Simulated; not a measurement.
## Al(111) / 5.5 Å vacuum / Os(0001) under bias

Do two unlike metals across vacuum rectify? Test case: Al(111) / 5.5 Å vacuum / Os(0001).

Program: an electronic-structure code. Level of theory: plane-wave DFT, PBE, PAW files; density and current solved under bias between two reservoirs (Landauer), atoms on ideal sites; PAW set soft_1. Results are calculated unless marked as measured.

### Step 1. The starting structure

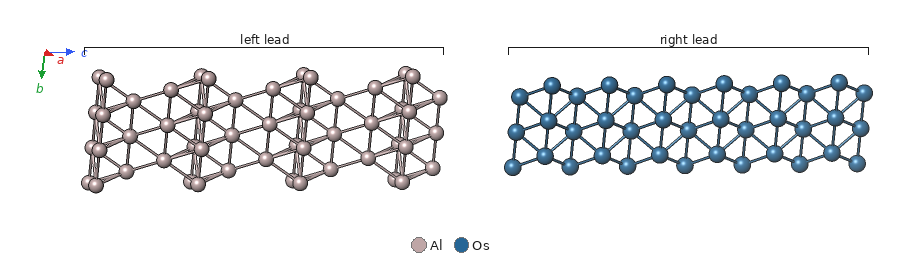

The starting structure, seen from the side, with the c axis across the page (aluminium light grey, osmium blue). 1×3×1 cells are drawn. Some periodic images of atoms are drawn too.

The cell holds 24 atoms: 11 Al and 13 Os. Cell: a = 2.862 Å, b = 2.862 Å, c = 66.519 Å, α = 90.0°, β = 90.0°, γ = 120.0°. It derives from Al and Os. Regions: left lead, 11 atoms (11 Al); right lead, 13 atoms (13 Os). Vacuum lies along c.

### Step 2. Under bias

The density is solved on a 8×8 mesh with one point along the slab's normal, since vacuum closes the cell; the transmission takes a finer 18×18 mesh, because tunnelling weighs small parts of the zone. The current is taken at 300 K, and the energy step of 0.036 eV resolves that Fermi function; the density is filled with the wider smearing of 0.1 eV, which the coarser mesh needs. The outer part of each lead acts as a reservoir. Both signs of the bias are run because the two electrodes differ.

input.yaml

```yaml
crystal:
  lattice:
    - [2.862347037, 0.0, 0.0]
    - [-1.4311735185, 2.4788652485, 0.0]
    - [0.0, 0.0, 66.518673565]
  atoms:
    - { symbol: Al, position: [0.0, 0.0, 0.1052336077] }
    - { symbol: Al, position: [0.3333333333, 0.6666666667, 0.1403680511] }
    - { symbol: Al, position: [0.6666666667, 0.3333333333, 0.1755024945] }
    - { symbol: Al, position: [0.0, 0.0, 0.2106369378] }
    - { symbol: Al, position: [0.3333333333, 0.6666666667, 0.2457713812] }
    - { symbol: Al, position: [0.6666666667, 0.3333333333, 0.2809058246] }
    - { symbol: Al, position: [0.0, 0.0, 0.3160402679] }
    - { symbol: Al, position: [0.3333333333, 0.6666666667, 0.3511747113] }
    - { symbol: Al, position: [0.6666666667, 0.3333333333, 0.3863091547] }
    - { symbol: Al, position: [0.0, 0.0, 0.421443598] }
    - { symbol: Al, position: [0.3333333333, 0.6666666667, 0.4565780414] }
    - { symbol: Os, position: [0.3333333333, 0.6666666667, 0.5392615903] }
    - { symbol: Os, position: [0.6666666667, 0.3333333333, 0.5688869905] }
    - { symbol: Os, position: [0.3333333333, 0.6666666667, 0.5985123906] }
    - { symbol: Os, position: [0.6666666667, 0.3333333333, 0.6281377908] }
    - { symbol: Os, position: [0.3333333333, 0.6666666667, 0.657763191] }
    - { symbol: Os, position: [0.6666666667, 0.3333333333, 0.6873885911] }
    - { symbol: Os, position: [0.3333333333, 0.6666666667, 0.7170139913] }
    - { symbol: Os, position: [0.6666666667, 0.3333333333, 0.7466393915] }
    - { symbol: Os, position: [0.3333333333, 0.6666666667, 0.7762647916] }
    - { symbol: Os, position: [0.6666666667, 0.3333333333, 0.8058901918] }
    - { symbol: Os, position: [0.3333333333, 0.6666666667, 0.835515592] }
    - { symbol: Os, position: [0.6666666667, 0.3333333333, 0.8651409921] }
    - { symbol: Os, position: [0.3333333333, 0.6666666667, 0.8947663923] }
kpoints:
  mp_grid: { grid: [8, 8, 1] }
hamiltonian:
  xc: pbe
  pseudopotentials: { kind: paw, paw: { folder: soft_1 } }
scf:
  occupations: { method: fermi_dirac, width: 0.1 }
  max_iter: 80
output:
  current_voltage:
    leads: [[4, 5], [16, 18]]
    bias: [0.3, -0.3, 0.6, -0.6]
    kmesh: [18, 18]
    de: 0.036
    electrode_ends: [10, 11]
  write_potential: true
  write_density: true
  volumetric_format: npy
  elf: true
```

Launch:

```console
$ dft run input.yaml --threads 4 --pin off --max-ram 15360MiB --backend cpu --events-out ev --progress --plain --runs-dir out
```

Numbers of over 12 decimals in the logs are rounded to 6 here.

What it wrote:

```text
Engine: dft, aarch64-unknown-linux-gnu
Pseudopotentials: kind: paw
Pseudopotential: Al, paw, valence charge 3, recommended cutoff 420 eV (normal), soft_1/Al.paw
Pseudopotential: Os, paw, valence charge 16, recommended cutoff 420 eV (normal), soft_1/Os.paw
Functional definition: PBE
  parameter kappa = 0.804
  parameter beta = 0.066725
  exchange = pbe_x(kappa = kappa, mu = beta*pi^2/3)
  correlation = pbe_c(beta = beta)
Crystal: 24 atoms, lattice volume = 471.975 Å³
Basis set: ecut = 420 eV, 9235 PW (Γ)
Bands: 145, of which v1, the nominal top of the filled ones, is band 121 counted from 1 (120 counted from 0)
Symmetry: 6 space group operations
Space group: P3m1 (ITA 156), of the structure as read, at distance tolerance 7.8e-5 Å
k-points: 10 of 64 (time reversal used)
Non-local potential: Al, projectors of the file, l = 0: 2, l = 1: 2, l = 2: 1
Non-local potential: Os, projectors of the file, l = 0: 3, l = 1: 2, l = 2: 2, l = 3: 1
PAW form: soft (Blöchl's): semilocal exchange-correlation on the pseudo side does not see the compensation charge
PAW one-centre angular grid: Al, 110 points (default); XC on 64 Gauss nodes
PAW one-centre angular grid: Os, 590 points (default); XC on 64 Gauss nodes
Initial wavefunctions: pseudopotential atomic-orbital guess
Functional: x = pbe(κ = 0.804, μ = 0.219515), c = pbe(β = 0.066725)
SCF iter   1: F=—  HF=-153926.011504 eV  |F-HF|=—  |Δ(HF+E_count)|=         —  Δρ=4.18e-2  dr2=5.38e1  ethr=3.10e-3  ⟨swp⟩=8.7  Hψ=6328  notcnv=0
preconditioner: auto → LDOS  [metal: Δε(μ)=0.017 eV  Ē_g=5.782 eV  σ=0.100 eV  W_gap=0.04  n_scr=50 (ndim 8)  ℏωp=20.0 eV  f_vac=0.184  D(μ)=13.57/eV (n_scr^D=48)  β→1.0]
SCF iter   2: F=—  HF=-153924.518100 eV  |F-HF|=—  |Δ(HF+E_count)|=    1.49e0  Δρ=2.80e-2  dr2=1.31e1  ethr=3.10e-3  ⟨swp⟩=3.6  Hψ=3597  notcnv=0
SCF iter   3: F=—  HF=-153922.876419 eV  |F-HF|=—  |Δ(HF+E_count)|=    1.64e0  Δρ=8.27e-3  dr2=1.68e0  ethr=3.10e-3  ⟨swp⟩=3.5  Hψ=3152  notcnv=0
SCF iter   4: F=—  HF=-153922.669919 eV  |F-HF|=—  |Δ(HF+E_count)|=   2.06e-1  Δρ=2.30e-3  dr2=1.56e-1  ethr=6.98e-4  ⟨swp⟩=2.8  Hψ=2687  notcnv=0
SCF iter   5: F=—  HF=-153922.657371 eV  |F-HF|=—  |Δ(HF+E_count)|=   1.25e-2  Δρ=5.71e-4  dr2=1.03e-2  ethr=6.47e-5  ⟨swp⟩=2.3  Hψ=2131  notcnv=0
SCF iter   6: F=—  HF=-153922.657400 eV  |F-HF|=—  |Δ(HF+E_count)|=   2.90e-5  Δρ=2.24e-4  dr2=8.72e-4  ethr=4.29e-6  ⟨swp⟩=2.2  Hψ=2156  notcnv=0
SCF iter   7: F=—  HF=-153922.657449 eV  |F-HF|=—  |Δ(HF+E_count)|=   4.87e-5  Δρ=9.71e-5  dr2=1.56e-4  ethr=3.62e-7  ⟨swp⟩=2.1  Hψ=2098  notcnv=0
SCF iter   8: F=—  HF=-153922.657470 eV  |F-HF|=—  |Δ(HF+E_count)|=   2.14e-5  Δρ=4.99e-5  dr2=4.67e-5  ethr=6.48e-8  ⟨swp⟩=2.0  Hψ=2165  notcnv=0
SCF iter   9: F=—  HF=-153922.657729 eV  |F-HF|=—  |Δ(HF+E_count)|=   2.59e-4  Δρ=1.73e-5  dr2=9.35e-6  ethr=1.94e-8  ⟨swp⟩=2.1  Hψ=2154  notcnv=0
SCF iter  10: F=—  HF=-153922.657729 eV  |F-HF|=—  |Δ(HF+E_count)|=   3.45e-7  Δρ=7.54e-6  dr2=1.04e-6  ethr=3.88e-9  ⟨swp⟩=2.0  Hψ=2119  notcnv=0
SCF iter  11: F=—  HF=-153922.657729 eV  |F-HF|=—  |Δ(HF+E_count)|=   1.43e-7  Δρ=2.62e-6  dr2=1.12e-7  ethr=4.34e-10  ⟨swp⟩=2.1  Hψ=1809  notcnv=0
SCF iter  12: F=-153922.657729 eV  HF=-153922.657729 eV  |F-HF|=1.85e-8  |Δ(HF+E_count)|=   3.73e-8  Δρ=1.31e-6  dr2=2.27e-8  ethr=4.15e-11  ⟨swp⟩=5.3  Hψ=3626  notcnv=0
SCF 1 converged in 12 iterations: F = -153922.657729 eV  dr2 = 2.27e-8
  greatest PAW one-centre occupation: 1.000 electrons in one spin orbital (limit 2), on the Os atom at site 19 (counted from 0), in its partial waves of l = 0
bias +0 V, iteration  1: dr2 2.83e-1 eV, mean Fermi level 12.0661 eV
bias +0 V, iteration  2: dr2 2.48e-3 eV, mean Fermi level 12.0692 eV
bias +0 V, iteration  3: dr2 3.50e-4 eV, mean Fermi level 12.0677 eV
bias +0 V, iteration  4: dr2 4.84e-5 eV, mean Fermi level 12.0681 eV
bias +0 V, iteration  5: dr2 9.62e-6 eV, mean Fermi level 12.0681 eV
bias +0 V, iteration  6: dr2 1.14e-6 eV, mean Fermi level 12.0681 eV
bias +0 V, iteration  7: dr2 7.28e-8 eV, mean Fermi level 12.0681 eV
bias +0.3 V, iteration  1: dr2 6.99e1 eV, mean Fermi level 12.1241 eV
bias +0.3 V, iteration  2: dr2 1.37e1 eV, mean Fermi level 12.0934 eV
bias +0.3 V, iteration  3: dr2 4.95e-2 eV, mean Fermi level 12.0698 eV
bias +0.3 V, iteration  4: dr2 9.60e-4 eV, mean Fermi level 12.0685 eV
bias +0.3 V, iteration  5: dr2 4.85e-5 eV, mean Fermi level 12.0687 eV
bias +0.3 V, iteration  6: dr2 5.31e-6 eV, mean Fermi level 12.0687 eV
bias +0.3 V, iteration  7: dr2 7.25e-7 eV, mean Fermi level 12.0687 eV
bias +0.3 V, iteration  8: dr2 8.14e-8 eV, mean Fermi level 12.0687 eV
bias -0.3 V, iteration  1: dr2 9.59e-3 eV, mean Fermi level 12.0675 eV
bias -0.3 V, iteration  2: dr2 4.39e-4 eV, mean Fermi level 12.0681 eV
bias -0.3 V, iteration  3: dr2 1.01e-5 eV, mean Fermi level 12.0682 eV
bias -0.3 V, iteration  4: dr2 1.99e-6 eV, mean Fermi level 12.0683 eV
bias -0.3 V, iteration  5: dr2 3.51e-7 eV, mean Fermi level 12.0682 eV
bias -0.3 V, iteration  6: dr2 4.47e-8 eV, mean Fermi level 12.0682 eV
bias +0.6 V, iteration  1: dr2 1.06e-1 eV, mean Fermi level 12.0695 eV
bias +0.6 V, iteration  2: dr2 1.25e-2 eV, mean Fermi level 12.0697 eV
bias +0.6 V, iteration  3: dr2 8.40e-4 eV, mean Fermi level 12.0703 eV
bias +0.6 V, iteration  4: dr2 2.79e-5 eV, mean Fermi level 12.0704 eV
bias +0.6 V, iteration  5: dr2 7.95e-6 eV, mean Fermi level 12.0703 eV
bias +0.6 V, iteration  6: dr2 3.02e-7 eV, mean Fermi level 12.0703 eV
bias +0.6 V, iteration  7: dr2 4.56e-8 eV, mean Fermi level 12.0703 eV
bias -0.6 V, iteration  1: dr2 1.09e-1 eV, mean Fermi level 12.0678 eV
bias -0.6 V, iteration  2: dr2 3.16e-3 eV, mean Fermi level 12.0691 eV
bias -0.6 V, iteration  3: dr2 2.42e-4 eV, mean Fermi level 12.0694 eV
bias -0.6 V, iteration  4: dr2 2.35e-5 eV, mean Fermi level 12.0696 eV
bias -0.6 V, iteration  5: dr2 5.11e-6 eV, mean Fermi level 12.0695 eV
bias -0.6 V, iteration  6: dr2 1.61e-6 eV, mean Fermi level 12.0695 eV
bias -0.6 V, iteration  7: dr2 6.36e-7 eV, mean Fermi level 12.0695 eV
bias -0.6 V, iteration  8: dr2 5.09e-8 eV, mean Fermi level 12.0696 eV
transmission: 137 of 1369 steps passed
transmission: 274 of 1369 steps passed
[...]
transmission: 1406 of 1406 steps passed
WARN: The output density's exchange-correlation potential varies sharply where the density is thin. Do not read a vacuum level from v_tot or v_xc, or from such a field of the output density. On a cell that repeats whose density bears no net charge and no dipole along the vacuum's axis use v_es (v_loc + v_h of the components); under efield.dipole_correction with no amplitude use v_es + v_field, which holds any externa [...]
SCF converged after 12 iterations
Free energy (F): -153922.657729 eV
Harris-Foulkes:  -153922.657729 eV  (|F-HF|=1.85e-8)
Internal energy: -153922.185284 eV  (E = F + TS)
E sigma→0 (E₀):  -153922.421506 eV
Entropy (-TS):   -0.472445 eV (-19.685 meV/atom)
Fermi energy:    12.058909 eV
--- Per-component energies (eV) ---
  E_band       = -3492.798936
  E_kinetic    = 6647.074715
  E_local      = -1752295.916661  (includes V_loc(G=0)·N_el)
  E_nonlocal   = 2666.349207
  E_hartree    = 873147.569350
  E_xc         = -3451.876407
  E_vxc        = -3517.812194  (∫ρ·V_xc dr)
  E_paw        = -122778.886051  (= ΣΔE_a)
  E_vpaw       = -3287.704051  (= ΣTr[D̂ρ^β])
  E_aug_tail   = 0.006198  (compensation charges beyond the density's cutoff)
  E_ewald      = 842143.494365
  E_smearing   = -0.472445  (= −TS)
  E_closure    = 0.000000  (closes the sum)
  Σ components = -153922.657729   (vs F -153922.657729, Δ=0.00e0)
--- Band table (eV; the first three rows and the last of 10) ---
  k-point 0: bands = [... 117 lower, 10.6667, 10.7541, 10.7729, 10.7729, 11.3793, 11.3793, 11.6181, 11.7954, ... 20 higher]
  k-point 1: bands = [... 117 lower, 10.8332, 10.8628, 11.1536, 11.2570, 11.3268, 11.3493, 11.4876, 11.6002, ... 20 higher]
  k-point 2: bands = [... 117 lower, 11.1499, 11.3519, 11.5606, 11.8239, 11.8667, 12.0217, 12.0223, 12.1536, ... 20 higher]
  k-point 9: bands = [... 117 lower, 11.4397, 11.5303, 11.7426, 11.7705, 11.8403, 12.2025, 12.4924, 12.7750, ... 20 higher]
--- Current–voltage curve ---
  leads      : [4, 5] from 7.00 to 30.37 and [16, 18] from 35.87 to 59.52 Å, reservoirs outside 21.87 and 44.47
  electrodes : end at 30.37 and 35.87 Å
  density    : 182 bands, filled at a thermal energy of 1.000e-1 eV; current at 300 K
  bias (V)   current (A)   every other point   every other energy   edges, levels   drop (V)   electrons moved   misfit (meV)   iterations
        +0      0.0000e0            0.0000e0             0.0000e0        0.0000e0     +0.000            0.00e0           41.4   7
      +0.3     9.7277e-7           7.8913e-7            9.7387e-7       7.8602e-9     +0.289           4.26e-3           40.8   8
      -0.3    -1.3908e-6          -1.4870e-6           -1.3935e-6       1.5074e-9     -0.287          -3.96e-3           39.2   6
      +0.6     1.8750e-6           1.4090e-6            1.8774e-6      7.8990e-11     +0.583           8.91e-3           39.2   7
      -0.6    -2.7214e-6          -2.6245e-6           -2.7188e-6       1.7716e-9     -0.576          -7.96e-3           35.9   8
  At 0 V the conductance is 4.2006e-6 S, 5.9201e13 S/m².
```

Run time: 10 min. Hardware: 4 threads of Arm Neoverse V1, shared host; peak memory 2.4 GiB; 30 min of CPU time.

The column dr2 measures how far the density is from self-consistency, as an energy; F and HF (Harris–Foulkes) agree once it is small.

Numbers from this step:

```yaml
free_energy: -153922.6577 eV
energy_at_zero_smearing: -153922.4215 eV
fermi_energy: 12.06 eV
conductance_at_0_v: 5.92e13 S/m²
conductance_at_0_v_per_cell: 0.05421 G₀
current_at_0p3_v: 9.73e-7 A
voltage_drop_at_0p3_v: 0.2887 V
current_at_minus_0p3_v: -1.39e-6 A
voltage_drop_at_minus_0p3_v: -0.2865 V
current_at_0p6_v: 1.87e-6 A
voltage_drop_at_0p6_v: 0.5830 V
current_at_minus_0p6_v: -2.72e-6 A
voltage_drop_at_minus_0p6_v: -0.5758 V
cell_area: 7.095 Å²
i_v_at_the_lowest_positive_bias_per_cell: 0.04185 G₀
```

Cell area 7.095 Å². Current through one cell, I against bias:

| bias (V) | current through one cell, I (μA) |
| --- | --- |
| -0.600 | -2.72 |
| -0.300 | -1.39 |
| 0.000 | 0 |
| 0.300 | 0.973 |
| 0.600 | 1.87 |

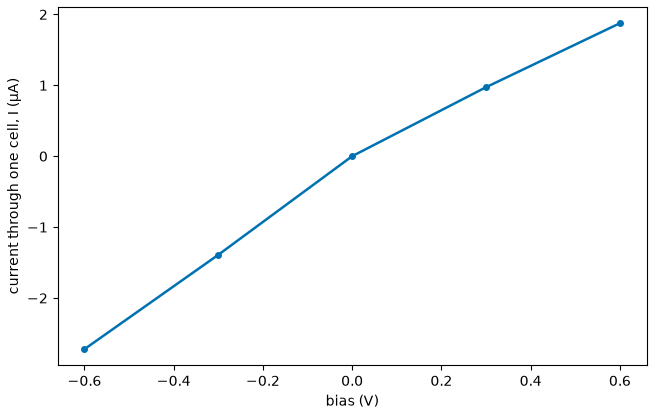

Current through one cell, I against bias.

Curves for up to five of the biases; the window between the two Fermi levels is ±V/2. Table of transmission per spin, zone mean by energy, zero at the mean Fermi level; read off at these points:

```csv
energy (eV),0 V,0.3 V,-0.3 V,0.6 V,-0.6 V
-0.576,-,-,-,0.0424,0.0230
-0.468,-,-,-,0.0520,0.0196
-0.360,-,0.0527,0.0433,0.0444,0.0369
-0.252,0.0513,0.0558,0.0496,0.0400,0.0378
-0.144,0.0627,0.0678,0.0532,0.0345,0.0515
-0.036,0.0594,0.0389,0.0654,0.0347,0.0559
0.000,0.0545,0.0367,0.0656,0.0479,0.0601
0.036,0.0463,0.0371,0.0537,0.0382,0.0691
0.144,0.0387,0.0457,0.0493,0.0458,0.0648
0.180,0.0414,0.0419,0.0507,0.0493,0.0554
0.252,0.0522,0.0449,0.0413,0.0330,0.0649
0.360,-,0.0421,0.0376,0.0374,0.0459
0.468,-,-,-,0.0377,0.0462
0.576,-,-,-,0.0254,0.0491
```

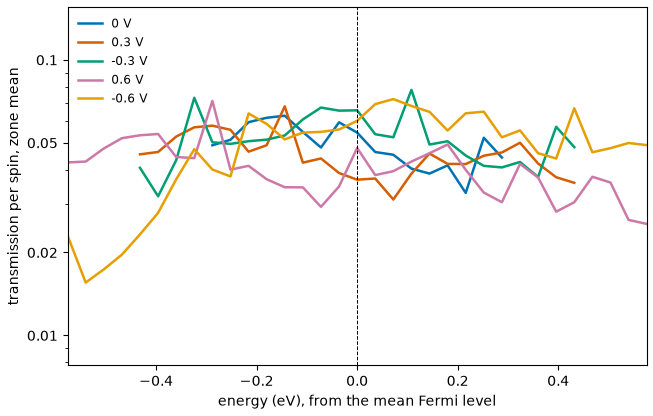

Transmission per spin, zone mean, plotted against energy.

The open channels of the leads at 0 V, zone mean by energy, zero at the Fermi level:

| energy (eV) | channels left | channels right |
| --- | --- | --- |
| -0.288 | 1.24 | 1.41 |
| -0.252 | 1.28 | 1.38 |
| -0.216 | 1.28 | 1.38 |
| -0.180 | 1.32 | 1.34 |
| -0.144 | 1.35 | 1.30 |
| -0.108 | 1.32 | 1.30 |
| -0.072 | 1.32 | 1.30 |
| -0.036 | 1.30 | 1.30 |
| 0.000 | 1.34 | 1.38 |
| 0.036 | 1.37 | 1.38 |
| 0.072 | 1.37 | 1.41 |
| 0.108 | 1.37 | 1.40 |
| 0.144 | 1.37 | 1.40 |
| 0.180 | 1.30 | 1.41 |
| 0.216 | 1.37 | 1.23 |
| 0.252 | 1.37 | 1.38 |
| 0.288 | 1.43 | 1.30 |

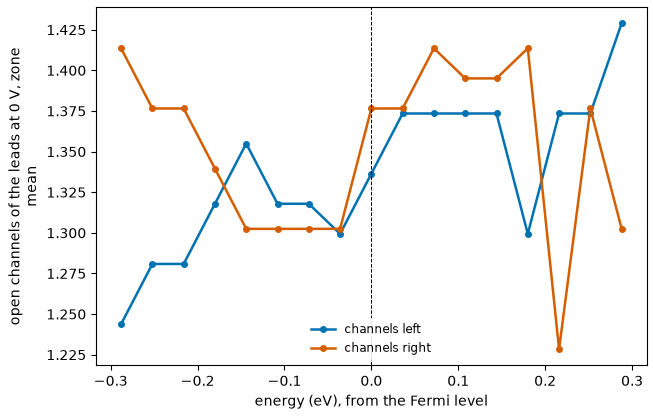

Open channels of the leads at 0 V, zone mean, plotted against energy.

Table of Hartree potential energy less that at 0 V, planar mean by z:

```csv
z (Å),0.3 V (eV),-0.3 V (eV),0.6 V (eV),-0.6 V (eV)
0,-0.00109,-0.00184,-0.00366,-0.00444
10,0.151,-0.148,0.302,-0.295
20,0.146,-0.141,0.296,-0.284
30,0.146,-0.144,0.293,-0.287
40,-0.140,0.140,-0.284,0.281
50,-0.147,0.148,-0.293,0.297
60,-0.150,0.151,-0.298,0.302
```

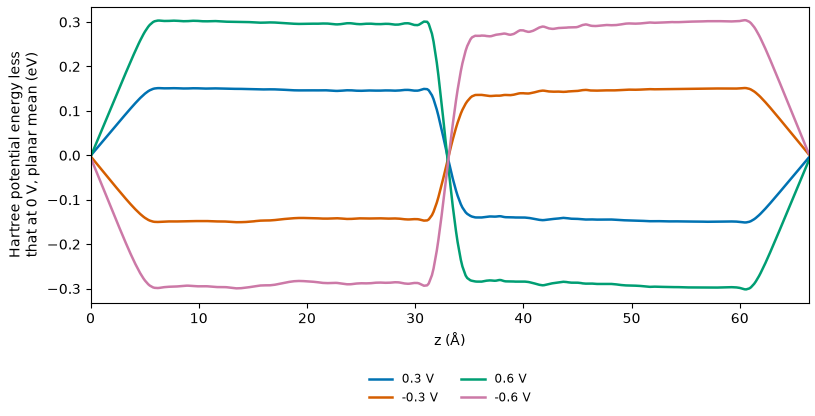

Hartree potential energy less that at 0 V, planar mean against z.

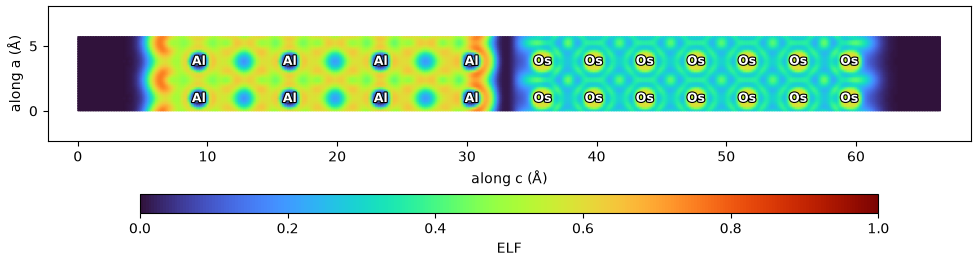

ELF in the ca plane at fractional y = 0.667, with atoms of Al and Os within 0.2 Å of it. It is the smooth field of the valence electrons, not physical close to the nuclei.

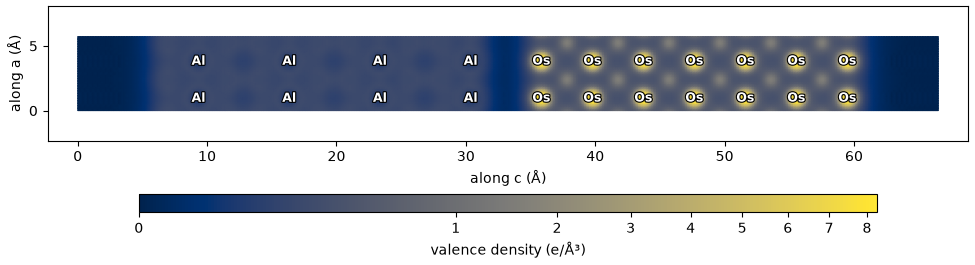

Valence density in the ca plane at fractional y = 0.667, with atoms of Al and Os within 0.2 Å of it. It is the smooth field of the valence electrons, not physical close to the nuclei. The colour scale is stretched toward low values.

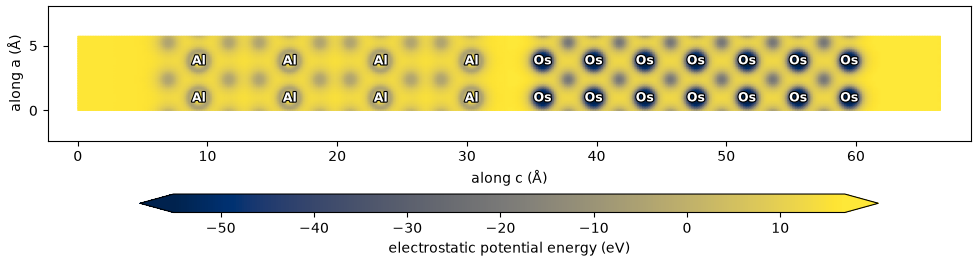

Electrostatic potential energy in the ca plane at fractional y = 0.667, with atoms of Al and Os within 0.2 Å of it. With pseudopotentials it is smooth inside the atoms' cores, unlike the true potential.

The biased cycles converged, and the potential of a lead differs from one period to the next by at most 41 meV, within some hundredths of an eV as wanted.

By hand: at 0.6 V the transmission averages 0.0405 per spin between −V/2 and V/2, so I ≈ G0 T V = 7.748×10⁻⁵ S × 0.0405 × 0.6 V = 1.9e-6 A, against 1.9e-6 A from the program's sum.

### Step 3. Slope of the curve

This step: plane-wave DFT, PBE, PAW files; density and current solved under bias between two reservoirs (Landauer), differences of the sweep; PAW set soft_1.

Table of dI/dV by differences by bias:

```
bias (V)  dI/dV by differences (G0 a cell)
  -0.450                            0.0572
  -0.150                            0.0598
   0.150                            0.0418
   0.450                            0.0388
```

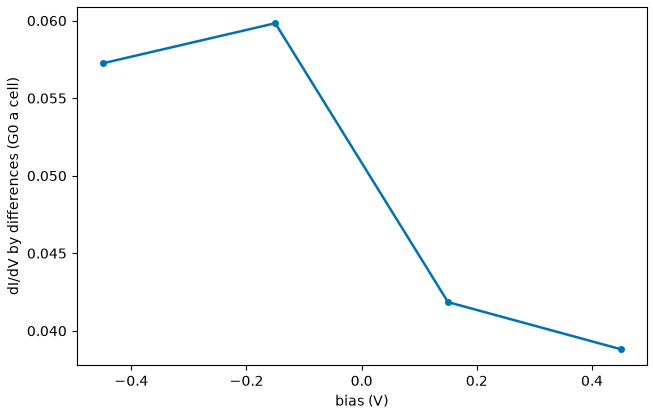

dI/dV by differences, plotted against bias.

Rectification, by row:

```csv
|V| (V),I(+V) / |I(-V)|
0.3,0.6995
0.6,0.689
```

(Continued in part 2 of 2.)

[Logs are printed without paths, hosts, clocks, repeated set-up lines and the standing remarks that a program may print on its own settings, such as how far it seeks lower states.]

[Hosts, paths, dates, database ids (printed as entryN), source tags and the programs' standing remarks are cut or masked in the printed files.]
